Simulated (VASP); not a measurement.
# States at the surface and inside: Rh(100)

A slab of 7 layers with Rh(100) faces, not relaxed. Computed with PBEsol in VASP (a plane-wave cutoff of 350 eV and 9 × 9 × 1 k-points). The map gives each layer's density of states an atom. Energies come in steps of 0.2 eV.

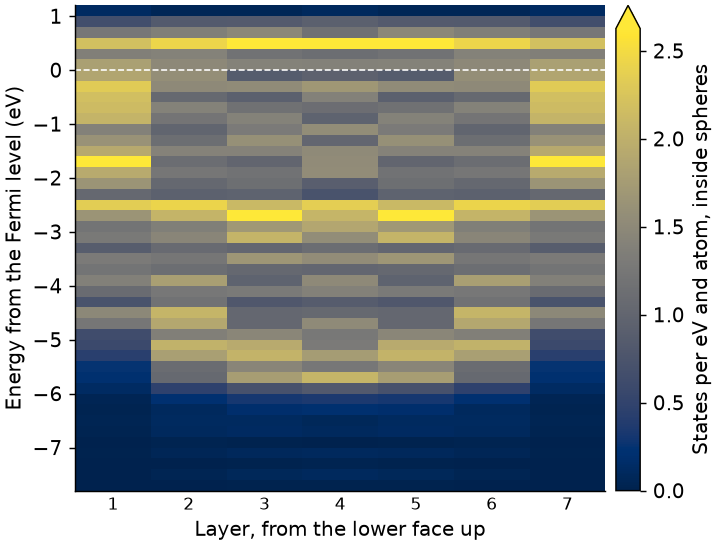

The filled d states are spread less widely at the surface: their standard deviation is 1.4 eV there and 1.7 eV in the middle. That is what one expects of atoms with fewer neighbours to share electrons with. The centre of the filled d band lies 0.8 eV higher in the outermost layers. Spin–orbit coupling isn't included.

Cost of the run (VASP, SCF, PBEsol, Rh, 7 atoms, k-mesh 9×9×1, cutoff 350 eV): 16 s of wall time on 4 MPI ranks of Intel Xeon Platinum 8488C (Sapphire Rapids), shared host.
